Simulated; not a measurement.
# Work function of Pb(100): what the settings cost and change

Aim: the work function of Pb(100) against thickness and vacuum, with the cost.

Program: an electronic-structure code. Level of theory: plane-wave DFT, PBE, built-in PAW. Results are calculated unless marked as measured.

### 1. The starting structure

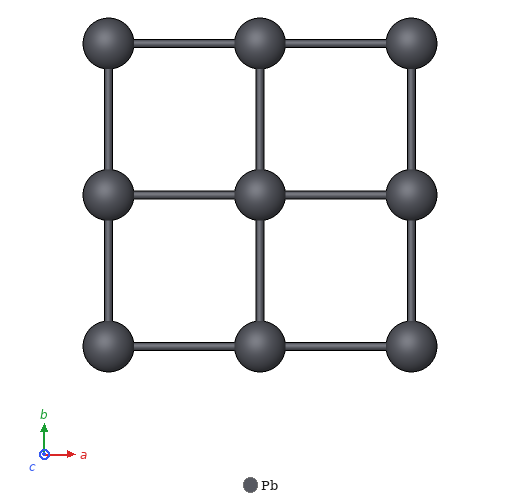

The cell as given, from above (lead dark grey). 3×3×1 cells are drawn.

The cell holds 1 atom: 1 Pb. Its edges and angles: a = 3.500 Å, b = 3.500 Å, c = 18.000 Å, α = 90.0°, β = 90.0°, γ = 90.0°. Vacuum lies along c.

### 2. Slab, setting 1 layer

A work function rests on the faint tail of the density, so the SCF threshold is tight. The slab grows from one layer, at fixed mesh and 18 Å of vacuum; then the vacuum is varied on one slab.

input.yaml reads:

```yaml
crystal:
  lattice:
    - [3.5001785669, 0.0, 0.0]
    - [0.0, 3.5001785669, 0.0]
    - [0.0, 0.0, 18.0]
  atoms:
    - { symbol: Pb, position: [0.5, 0.5, 0.5] }
kpoints:
  mp_grid: { grid: [12, 12, 1] }
hamiltonian:
  xc: pbe
scf:
  occupations: { method: fermi_dirac, width: 0.1 }
  convergence: { dr2_threshold: 1.0e-09 }
efield:
  axis: 3
  dipole_correction: true
  ramp_position: 0.97
  ramp_width: 0.06
output:
  write_potential: true
  write_density: true
  volumetric_format: npy
  elf: true
```

The run is started by

```bash
> dft run input.yaml --threads 2 --pin off --max-ram 3072MiB --backend cpu --events-out ev --progress --plain --runs-dir out
```

Numbers of over 12 decimals in the logs are rounded to 6 here.

Output:

```text
Engine: dft, x86_64-unknown-linux-gnu
Pseudopotentials: kind: paw
Pseudopotential: Pb, paw, valence charge 14, recommended cutoff 420 eV (normal), Pb.paw
Functional definition: PBE
  parameter kappa = 0.804
  parameter beta = 0.066725
  exchange = pbe_x(kappa = kappa, mu = beta*pi^2/3)
  correlation = pbe_c(beta = beta)
Crystal: 1 atoms, lattice volume = 220.523 Å³
Basis set: ecut = 420 eV, 4281 PW (Γ)
Bands: 11, of which v1, the nominal top of the filled ones, is band 7 counted from 1 (6 counted from 0)
Symmetry: 8 space group operations
k-points: 28 of 144
Non-local potential: Pb, projectors of the file, l = 0: 2, l = 1: 2, l = 2: 2, l = 3: 2
PAW form: soft (Blöchl's): semilocal exchange-correlation on the pseudo side does not see the compensation charge
PAW one-centre angular grid: Pb, 590 points (default); XC on 64 Gauss nodes
Initial density: superposition of atomic densities (neutral atoms: chi_scale 0, normalization atom), corrected by the library's trained network
Initial wavefunctions: pseudopotential atomic-orbital guess
Functional: x = pbe(κ = 0.804, μ = 0.219515), c = pbe(β = 0.066725)
SCF iter   1: F=—  HF=-11905.568952 eV  |F-HF|=—  |Δ(HF+E_count)|=         —  Δρ=6.22e-4  dr2=1.38e-3  ethr=1.77e-3  p=0.000 e·Å  D=5.07e-15 V/Å  ΔV_dip=-0.00 eV  dr2_dipole=1.68e-10  V_vac-E_F(+/−)=4.06/4.06 eV  ⟨swp⟩=6.6  Hψ=2283  notcnv=0
efield: sawtooth ramp at fractional position 0.9700 (set: `efield.ramp_position`, or a place that a band, a saddle search or an elastic batch's reference lends), width 0.0600; the density the first Hamiltonian is built on has a dipole p = 0.000 e·Å; the dipole correction subtracts the counter field D = 5.07e-15 V/Å, which shifts the + side's vacuum level by -0.00 eV against the − side's; the planar-averaged density in the ramp window peaks in size at 1.2e-5 e/Å³
preconditioner: auto → LDOS  [metal: Δε(μ)=0.112 eV  Ē_g=17.017 eV  σ=0.100 eV  W_gap=0.27  n_scr=8 (ndim 8)  ℏωp=9.4 eV  f_vac=0.722  D(μ)=0.90/eV (n_scr^D=4)  β→1.0]
SCF iter   2: F=—  HF=-11905.570476 eV  |F-HF|=—  |Δ(HF+E_count)|=   1.52e-3  Δρ=3.72e-4  dr2=2.54e-4  ethr=9.88e-6  p=0.000 e·Å  D=1.86e-6 V/Å  ΔV_dip=-0.00 eV  dr2_dipole=3.44e-10  V_vac-E_F(+/−)=4.02/4.02 eV  ⟨swp⟩=2.0  Hψ=828  notcnv=0
SCF iter   3: F=—  HF=-11905.570432 eV  |F-HF|=—  |Δ(HF+E_count)|=   4.42e-5  Δρ=1.23e-4  dr2=3.24e-5  ethr=1.81e-6  p=0.000 e·Å  D=1.69e-9 V/Å  ΔV_dip=-0.00 eV  dr2_dipole=2.48e-11  V_vac-E_F(+/−)=4.02/4.02 eV  ⟨swp⟩=2.0  Hψ=505  notcnv=0
SCF iter   4: F=—  HF=-11905.570436 eV  |F-HF|=—  |Δ(HF+E_count)|=   3.91e-6  Δρ=3.34e-5  dr2=3.63e-6  ethr=2.32e-7  p=0.000 e·Å  D=1.85e-7 V/Å  ΔV_dip=-0.00 eV  dr2_dipole=2.48e-12  V_vac-E_F(+/−)=4.02/4.02 eV  ⟨swp⟩=2.3  Hψ=512  notcnv=0
SCF iter   5: F=—  HF=-11905.570435 eV  |F-HF|=—  |Δ(HF+E_count)|=   1.11e-6  Δρ=8.67e-6  dr2=1.78e-7  ethr=2.59e-8  p=-0.000 e·Å  D=-1.83e-7 V/Å  ΔV_dip=0.00 eV  dr2_dipole=1.26e-11  V_vac-E_F(+/−)=4.01/4.01 eV  ⟨swp⟩=2.8  Hψ=497  notcnv=0
SCF iter   6: F=—  HF=-11905.570428 eV  |F-HF|=—  |Δ(HF+E_count)|=   6.61e-6  Δρ=1.08e-6  dr2=5.11e-9  ethr=1.27e-9  p=0.000 e·Å  D=2.34e-7 V/Å  ΔV_dip=-0.00 eV  dr2_dipole=1.41e-11  V_vac-E_F(+/−)=4.01/4.01 eV  ⟨swp⟩=2.0  Hψ=506  notcnv=0
SCF iter   7: F=-11905.570428 eV  HF=-11905.570428 eV  |F-HF|=5.13e-10  |Δ(HF+E_count)|=  2.84e-10  Δρ=4.61e-7  dr2=8.27e-10  ethr=7.14e-12  p=-0.000 e·Å  D=-4.03e-7 V/Å  ΔV_dip=0.00 eV  dr2_dipole=4.50e-11  V_vac-E_F(+/−)=4.01/4.01 eV  ⟨swp⟩=5.1  Hψ=1426  notcnv=0
SCF 1 converged in 7 iterations: F = -11905.570428 eV  dr2 = 8.27e-10
  greatest PAW one-centre occupation: 0.979 electrons in one spin orbital (limit 2), on the Pb atom at site 0 (counted from 0), in its partial waves of l = 2
WARN: The output density's exchange-correlation potential varies sharply where the density is thin. Do not read a vacuum level from v_tot or v_xc, or from such a field of the output density. On a cell that repeats whose density bears no net charge and no dipole along the vacuum's axis use v_es (v_loc + v_h of the components); under efield.dipole_correction with no amplitude use v_es + v_field, which holds any externa [...]
SCF converged after 7 iterations
Free energy (F): -11905.570428 eV
Harris-Foulkes:  -11905.570428 eV  (|F-HF|=5.13e-10)
Internal energy: -11905.539083 eV  (E = F + TS)
E sigma→0 (E₀):  -11905.554756 eV
Entropy (-TS):   -0.031345 eV (-31.345 meV/atom)
Fermi energy:    -1.923226 eV
Dipole field:    D = 0.000008 V/Å  (p = 0.000010 e·Å, saw-weighted, corrected)
Work function:   Φ+ = 4.0143 eV   Φ− = 4.0144 eV
Levels:          The Fermi level and band energies are counted from a zero that moves with the ramp; work functions are not
--- Per-component energies (eV) ---
  E_band       = -214.870598
  E_kinetic    = 285.888600
  E_local      = -4645.047354  (includes V_loc(G=0)·N_el)
  E_nonlocal   = 349.527983
  E_hartree    = 2129.521705
  E_xc         = -218.476435
  E_vxc        = -129.343269  (∫ρ·V_xc dr)
  E_paw        = -10405.679587  (= ΣΔE_a)
  E_vpaw       = -334.939616  (= ΣTr[D̂ρ^β])
  E_aug_tail   = 0.000048  (compensation charges beyond the density's cutoff)
  E_efield     = 0.000000  (sawtooth field / dipole correction)
  E_vefield    = 0.000000  (∫n·V_field dr)
  E_ewald      = 598.725958
  E_smearing   = -0.031345  (= −TS)
  E_closure    = -0.000000  (closes the sum)
  Σ components = -11905.570428   (vs F -11905.570428, Δ=0.00e0)
--- Band table (eV; the first three rows and the last of 28) ---
  k-point 0: bands = [... 3 lower, -18.9188, -18.7870, -11.3106, -2.9873, 1.0758, 1.9790, 2.3134, 2.7685]
  k-point 1: bands = [... 3 lower, -18.9184, -18.7919, -11.2392, -2.9042, 1.1135, 1.8367, 2.0619, 2.4211]
  k-point 2: bands = [... 3 lower, -18.9171, -18.8051, -11.0294, -2.6610, 0.0801, 1.4830, 2.3072, 2.6681]
  k-point 27: bands = [... 3 lower, -18.9308, -18.6883, -8.2438, -2.5898, -2.5898, 0.5693, 2.4833, 5.1537]
```

Wall time 5.9 s (2 threads of Intel Xeon 6975P-C (Granite Rapids), shared host); peak memory 0.46 GiB; 9.2 s of CPU time.

The column dr2 measures how far the density is from self-consistency, as an energy; F and HF (Harris–Foulkes) agree once it is small.

This step gave:

| Quantity | Value |
| --- | --- |
| energy at zero smearing | -11905.5548 eV |
| work function, upper face | 4.014 eV |

Running mean over 2.475 Å of the planar mean; the ramp of the sawtooth is left out. Table of electron's electrostatic potential energy less the Fermi level by z:

```
z (Å)  electron's electrostatic potential energy less the Fermi level (eV)
    3                                                                 4.01
    4                                                                 4.01
    5                                                                 4.00
    6                                                                 3.88
    7                                                                 2.75
    8                                                                -2.11
    9                                                                -4.91
   10                                                                -2.11
   11                                                                 2.75
   12                                                                 3.88
   13                                                                 4.00
   14                                                                 4.01
   15                                                                 4.01
```

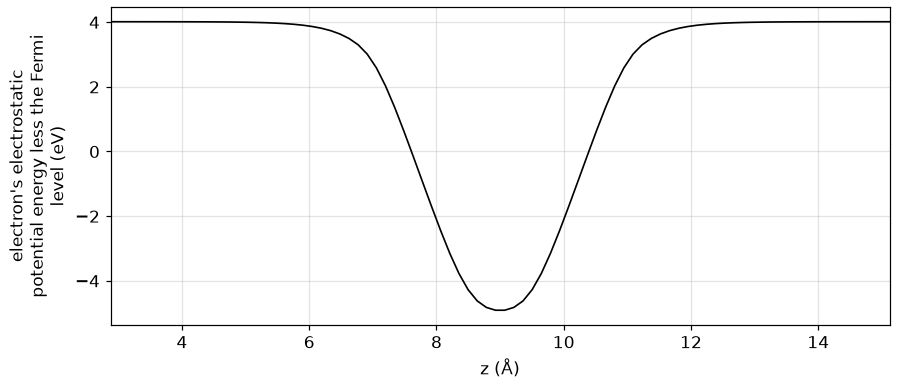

Electron's electrostatic potential energy less the Fermi level against z.

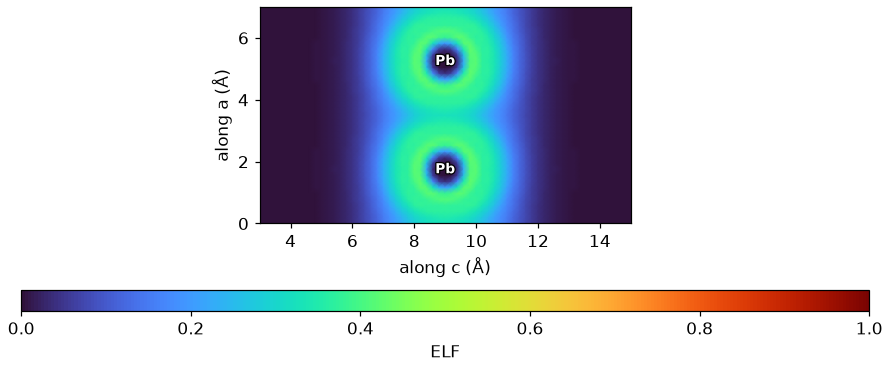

ELF in the ca plane at fractional y = 0.500, with atoms of Pb within 0.2 Å of it. It is the smooth field of the valence electrons, not physical close to the nuclei. The far vacuum is left out of the map.

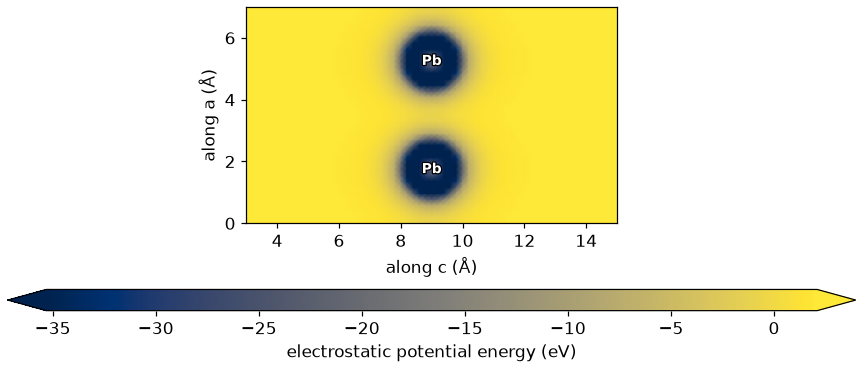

Electrostatic potential energy in the ca plane at fractional y = 0.500, with atoms of Pb within 0.2 Å of it. With pseudopotentials it is smooth inside the atoms' cores, unlike the true potential. The far vacuum is left out of the map.

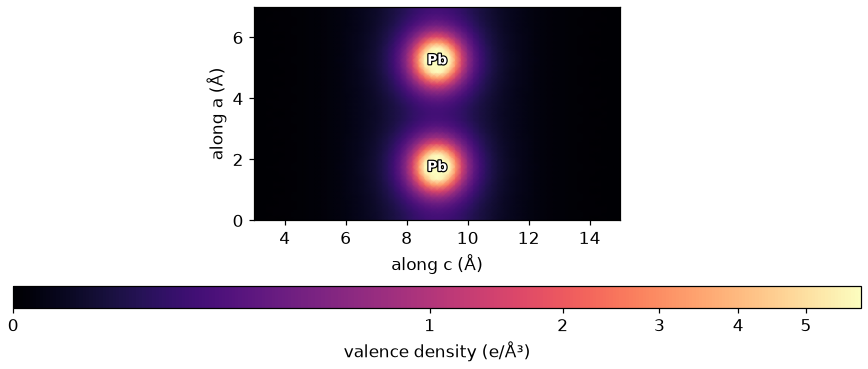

Valence density in the ca plane at fractional y = 0.500, with atoms of Pb within 0.2 Å of it. It is the smooth field of the valence electrons, not physical close to the nuclei. The colour scale is stretched toward low values. The far vacuum is left out of the map.

The work function is 4.014 eV.

### 3. Slab, 2 atoms

System of this step: Pb(100). The cell holds 2 atoms: 2 Pb. Its edges and angles: a = 3.500 Å, b = 3.500 Å, c = 20.475 Å, α = 90.0°, β = 90.0°, γ = 90.0°. Vacuum lies along c.

input.yaml, the sections that differ from step 2:

```yaml
crystal:
  lattice:
    - [3.5001785669, 0.0, 0.0]
    - [0.0, 3.5001785669, 0.0]
    - [0.0, 0.0, 20.475]
  atoms:
    - { symbol: Pb, position: [0.5, 0.5, 0.4395604396] }
    - { symbol: Pb, position: [0.0, 0.0, 0.5604395604] }
output:
  write_potential: true
  write_density: true
  volumetric_format: npy
# kpoints, hamiltonian, scf, efield: as in step 2
```

Output:

```text
[...]
Crystal: 2 atoms, lattice volume = 250.844 Å³
Basis set: ecut = 420 eV, 4865 PW (Γ)
Bands: 18, of which v1, the nominal top of the filled ones, is band 14 counted from 1 (13 counted from 0)
Symmetry: 8 space group operations
k-points: 28 of 144
[...]
k-point 0: bands = [... 10 lower, -10.8930, -8.4813, -1.9953, 1.4020, 3.0606, 3.0606, 3.1537, 3.7952]
  k-point 1: bands = [... 10 lower, -10.8072, -8.4223, -1.9100, 1.1801, 2.4249, 3.1562, 3.2196, 3.9637]
  k-point 2: bands = [... 10 lower, -10.5513, -8.2554, -1.6694, 0.0670, 2.2045, 2.7818, 3.4369, 3.6034]
  k-point 27: bands = [... 10 lower, -6.6025, -6.6025, -2.2739, -2.2739, 0.2708, 0.2708, 1.4799, 1.4799]
[key lines of the parts left out:]
SCF converged after 8 iterations
Free energy (F): -23812.494945 eV
Fermi energy:    -0.050583 eV
Dipole field:    D = -0.000001 V/Å  (p = -0.000001 e·Å, saw-weighted, corrected)
Work function:   Φ+ = 3.6083 eV   Φ− = 3.6083 eV
```

Elapsed: 9.4 s, on 2 threads; peak memory 0.52 GiB; 15 s of CPU time.

The work function is 3.608 eV, -0.406 eV from the run “1 layer”, at 1.6 times its CPU time.

### 4. Run, 3 atoms

System of this step: Pb(100). The cell holds 3 atoms: 3 Pb. Cell: a = 3.500 Å, b = 3.500 Å, c = 22.950 Å, α = 90.0°, β = 90.0°, γ = 90.0°. Vacuum lies along c.

input.yaml, the sections that differ from step 3:

```yaml
crystal:
  lattice:
    - [3.5001785669, 0.0, 0.0]
    - [0.0, 3.5001785669, 0.0]
    - [0.0, 0.0, 22.95]
  atoms:
    - { symbol: Pb, position: [0.0, 0.0, 0.3921568627] }
    - { symbol: Pb, position: [0.5, 0.5, 0.5] }
    - { symbol: Pb, position: [0.0, 0.0, 0.6078431373] }
# kpoints, hamiltonian, scf, efield, output: as in step 3
```

Output:

```text
[...]
Crystal: 3 atoms, lattice volume = 281.166 Å³
Basis set: ecut = 420 eV, 5465 PW (Γ)
Bands: 26, of which v1, the nominal top of the filled ones, is band 21 counted from 1 (20 counted from 0)
Symmetry: 8 space group operations
k-points: 28 of 144
[...]
k-point 1: bands = [... 17 lower, -6.7746, -1.1830, 1.1676, 3.0285, 3.5090, 3.7855, 4.5028, 4.5863, ... 1 higher]
  k-point 2: bands = [... 17 lower, -6.6402, -0.9370, 0.4648, 2.1856, 2.4343, 4.0802, 4.3549, 4.4824, ... 1 higher]
  k-point 27: bands = [... 17 lower, -5.4742, -1.6407, -1.6407, -0.0589, -0.0589, 1.9634, 1.9634, 2.0033, ... 1 higher]
[key lines of the parts left out:]
SCF converged after 9 iterations
Free energy (F): -35718.676911 eV
Fermi energy:    1.049434 eV
Dipole field:    D = 0.000000 V/Å  (p = 0.000000 e·Å, saw-weighted, corrected)
Work function:   Φ+ = 3.7351 eV   Φ− = 3.7351 eV
```

Wall time 16 s (2 threads); peak memory 0.55 GiB; 28 s of CPU time.

The work function is 3.735 eV, +0.127 eV from the run “2 layers”, at 1.8 times its CPU time.

### 5. Run, 4 atoms

System of this step: Pb(100). The cell holds 4 atoms: 4 Pb. Its edges and angles: a = 3.500 Å, b = 3.500 Å, c = 25.425 Å, α = 90.0°, β = 90.0°, γ = 90.0°. Vacuum lies along c.

input.yaml, the sections that differ from step 4:

```yaml
crystal:
  lattice:
    - [3.5001785669, 0.0, 0.0]
    - [0.0, 3.5001785669, 0.0]
    - [0.0, 0.0, 25.425]
  atoms:
    - { symbol: Pb, position: [0.5, 0.5, 0.3539823009] }
    - { symbol: Pb, position: [0.0, 0.0, 0.4513274336] }
    - { symbol: Pb, position: [0.5, 0.5, 0.5486725664] }
    - { symbol: Pb, position: [0.0, 0.0, 0.6460176991] }
# kpoints, hamiltonian, scf, efield, output: as in step 4
```

Output:

```text
[...]
Crystal: 4 atoms, lattice volume = 311.488 Å³
Basis set: ecut = 420 eV, 6073 PW (Γ)
Bands: 34, of which v1, the nominal top of the filled ones, is band 28 counted from 1 (27 counted from 0)
Symmetry: 8 space group operations
k-points: 28 of 144
[...]
k-point 0: bands = [... 24 lower, -0.5497, 1.4400, 3.7633, 4.3958, 4.3958, 5.2841, 5.4725, 5.4725, ... 2 higher]
  k-point 1: bands = [... 24 lower, -0.4585, 1.3907, 3.4048, 3.6965, 4.4978, 4.9440, 5.1402, 5.5631, ... 2 higher]
  k-point 2: bands = [... 24 lower, -0.2083, 0.9814, 2.2237, 2.8248, 3.8721, 4.7989, 4.8049, 5.5649, ... 2 higher]
  k-point 27: bands = [... 24 lower, -0.9284, -0.9284, 0.1347, 0.1347, 1.6466, 1.6466, 2.7336, 2.7336, ... 2 higher]
[key lines of the parts left out:]
SCF converged after 8 iterations
Free energy (F): -47625.191724 eV
Fermi energy:    2.041379 eV
Dipole field:    D = -0.000000 V/Å  (p = -0.000000 e·Å, saw-weighted, corrected)
Work function:   Φ+ = 3.7173 eV   Φ− = 3.7173 eV
```

It took 23 s on 2 threads; peak memory 0.67 GiB; 39 s of CPU time.

The work function is 3.717 eV, -0.018 eV from the run “3 layers”, at 1.4 times its CPU time.

### 6. Slab, 5 atoms

System of this step: Pb(100). The cell holds 5 atoms: 5 Pb. Cell: a = 3.500 Å, b = 3.500 Å, c = 27.900 Å, α = 90.0°, β = 90.0°, γ = 90.0°. Vacuum lies along c.

input.yaml, the sections that differ from step 5:

```yaml
crystal:
  lattice:
    - [3.5001785669, 0.0, 0.0]
    - [0.0, 3.5001785669, 0.0]
    - [0.0, 0.0, 27.9]
  atoms:
    - { symbol: Pb, position: [0.0, 0.0, 0.3225806452] }
    - { symbol: Pb, position: [0.5, 0.5, 0.4112903226] }
    - { symbol: Pb, position: [0.0, 0.0, 0.5] }
    - { symbol: Pb, position: [0.5, 0.5, 0.5887096774] }
    - { symbol: Pb, position: [0.0, 0.0, 0.6774193548] }
# kpoints, hamiltonian, scf, efield, output: as in step 5
```

Output:

```text
[...]
Crystal: 5 atoms, lattice volume = 341.810 Å³
Basis set: ecut = 420 eV, 6681 PW (Γ)
Bands: 42, of which v1, the nominal top of the filled ones, is band 35 counted from 1 (34 counted from 0)
Symmetry: 8 space group operations
k-points: 28 of 144
[...]
k-point 0: bands = [... 31 lower, 1.6796, 3.6512, 5.0850, 5.0850, 5.4668, 5.8538, 5.8538, 6.3084, ... 3 higher]
  k-point 1: bands = [... 31 lower, 1.6723, 3.4092, 4.3566, 5.0242, 5.1882, 5.3042, 5.9489, 6.2237, ... 3 higher]
  k-point 2: bands = [... 31 lower, 1.4599, 2.4761, 3.2891, 3.7252, 4.8191, 5.2570, 5.4931, 6.2280, ... 3 higher]
  k-point 27: bands = [... 31 lower, -0.2387, 0.5236, 0.5236, 1.6081, 1.6081, 2.9703, 2.9703, 3.3848, ... 3 higher]
[key lines of the parts left out:]
SCF converged after 8 iterations
Free energy (F): -59531.581663 eV
Fermi energy:    2.870387 eV
Dipole field:    D = 0.000000 V/Å  (p = 0.000000 e·Å, saw-weighted, corrected)
Work function:   Φ+ = 3.6693 eV   Φ− = 3.6693 eV
```

Elapsed: 31 s, on 2 threads; peak memory 0.76 GiB.

The work function is 3.669 eV, -0.048 eV from the run “4 layers”, at 1.4 times its CPU time.

### 7. Slab, 6 atoms

System of this step: Pb(100). The cell holds 6 atoms: 6 Pb. Its edges and angles: a = 3.500 Å, b = 3.500 Å, c = 30.375 Å, α = 90.0°, β = 90.0°, γ = 90.0°. Vacuum lies along c.

input.yaml, the sections that differ from step 6:

```yaml
crystal:
  lattice:
    - [3.5001785669, 0.0, 0.0]
    - [0.0, 3.5001785669, 0.0]
    - [0.0, 0.0, 30.375]
  atoms:
    - { symbol: Pb, position: [0.5, 0.5, 0.2962962963] }
    - { symbol: Pb, position: [0.0, 0.0, 0.3777777778] }
    - { symbol: Pb, position: [0.5, 0.5, 0.4592592593] }
    - { symbol: Pb, position: [0.0, 0.0, 0.5407407407] }
    - { symbol: Pb, position: [0.5, 0.5, 0.6222222222] }
    - { symbol: Pb, position: [0.0, 0.0, 0.7037037037] }
# kpoints, hamiltonian, scf, efield, output: as in step 6
```

Output:

```text
[...]
Crystal: 6 atoms, lattice volume = 372.132 Å³
Basis set: ecut = 420 eV, 7217 PW (Γ)
Bands: 51, of which v1, the nominal top of the filled ones, is band 42 counted from 1 (41 counted from 0)
Symmetry: 8 space group operations
k-points: 28 of 144
[...]
k-point 0: bands = [... 38 lower, 3.6108, 5.3428, 5.6670, 5.6670, 6.2227, 6.2227, 6.5957, 7.0683, ... 5 higher]
  k-point 1: bands = [... 38 lower, 3.4535, 4.9144, 4.9237, 5.6224, 5.7710, 6.2478, 6.3206, 6.5965, ... 5 higher]
  k-point 2: bands = [... 38 lower, 2.7372, 3.6042, 3.8944, 4.7104, 5.1986, 6.0738, 6.0782, 6.5781, ... 5 higher]
  k-point 27: bands = [... 38 lower, 0.8955, 0.8955, 1.7295, 1.7295, 2.7947, 2.7947, 3.9532, 3.9532, ... 5 higher]
[key lines of the parts left out:]
SCF converged after 9 iterations
Free energy (F): -71437.975312 eV
Fermi energy:    3.509430 eV
Dipole field:    D = -0.000000 V/Å  (p = -0.000000 e·Å, saw-weighted, corrected)
Work function:   Φ+ = 3.7159 eV   Φ− = 3.7159 eV
```

Run time: 45 s. Hardware: 2 threads; peak memory 0.89 GiB; 83 s of CPU time.

The work function is 3.716 eV, +0.047 eV from the run “5 layers”, at 1.5 times its CPU time.

[end of part 1 of 2]

[Logs are printed without paths, hosts, clocks, repeated set-up lines and the standing remarks that a program may print on its own settings, such as how far it seeks lower states.]

[Hosts, paths, dates, database ids (printed as entryN), source tags and the programs' standing remarks are cut or masked in the printed files.]

[Maps of the electrostatic potential energy from the program leave out the sawtooth potential of an applied field or a dipole correction, so their vacuum need not be flat; planar profiles and work functions include it.]
